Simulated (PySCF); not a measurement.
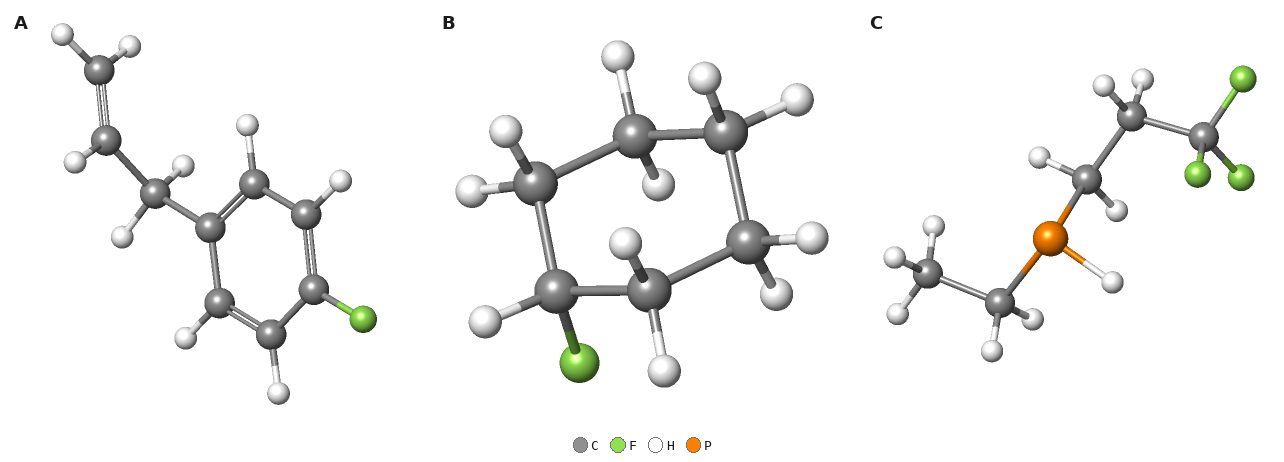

Source: calculation with PySCF.

```xyz
19
charge 0, multiplicity 1
C     3.2347   -0.6371    0.3219
C     2.2709    0.2416    0.0430
C     1.2473    0.0859   -1.0400
C    -0.1720    0.1041   -0.5211
C    -1.1400    0.9445   -1.0788
C    -2.4526    0.9496   -0.6107
C    -2.7943    0.1002    0.4326
F    -4.0463    0.0988    0.8895
C    -1.8577   -0.7465    1.0141
C    -0.5523   -0.7360    0.5330
H     3.3461   -1.5638   -0.2510
H     3.9511   -0.4622    1.1286
H     2.1864    1.1538    0.6471
H     1.3636    0.9002   -1.7752
H     1.4333   -0.8551   -1.5861
H    -0.8642    1.6123   -1.8996
H    -3.2131    1.6040   -1.0407
H    -2.1623   -1.3982    1.8352
H     0.1946   -1.3905    0.9900
```

> Which panel shows the molecule in this file?

A. The file holds C9H9F, `C=CCc1ccc(F)cc1`.

Time and hardware: 3 timed runs behind this (inputs of 18 to 19 atoms) took 35 s to 2.3 min of wall time each, on 1 to 2 threads of various Arm Neoverse and Intel Xeon processors. The hosts were shared with other jobs, which can slow a run.
